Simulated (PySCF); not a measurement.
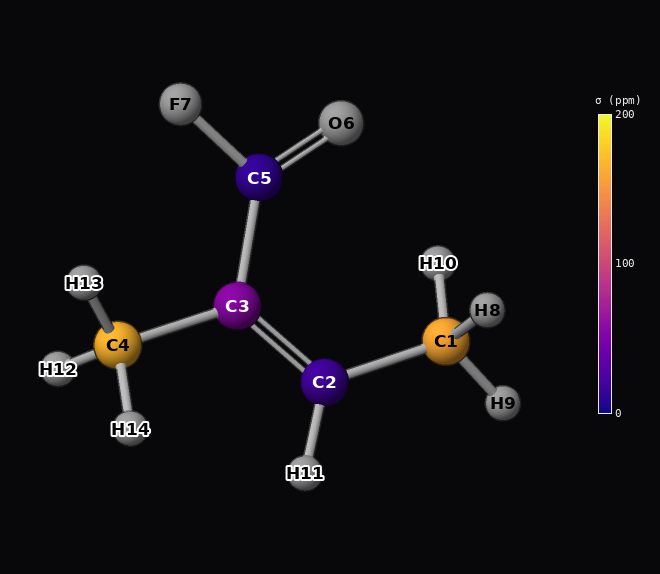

Atoms are coloured by their isotropic NMR shieldings (C only, the others grey). Geometry: a frame of a GFN2-xTB molecular-dynamics simulation, not a minimum. Method: GIAO PBE0/pcSseg-1 NMR shielding, non-relativistic, gas phase (PySCF 2.14.0).

Give the isotropic NMR shieldings of the C atoms atom by atom.

```json
{"atom": "C1", "σ (ppm)": "161.4"}
{"atom": "C2", "σ (ppm)": "20.6"}
{"atom": "C3", "σ (ppm)": "56.7"}
{"atom": "C4", "σ (ppm)": "167.4"}
{"atom": "C5", "σ (ppm)": "14.5"}
```

Timing: the PBE0/pcSseg-1 NMR shielding run behind this (14 atoms in its input) took 40 s on one thread (processor not recorded).
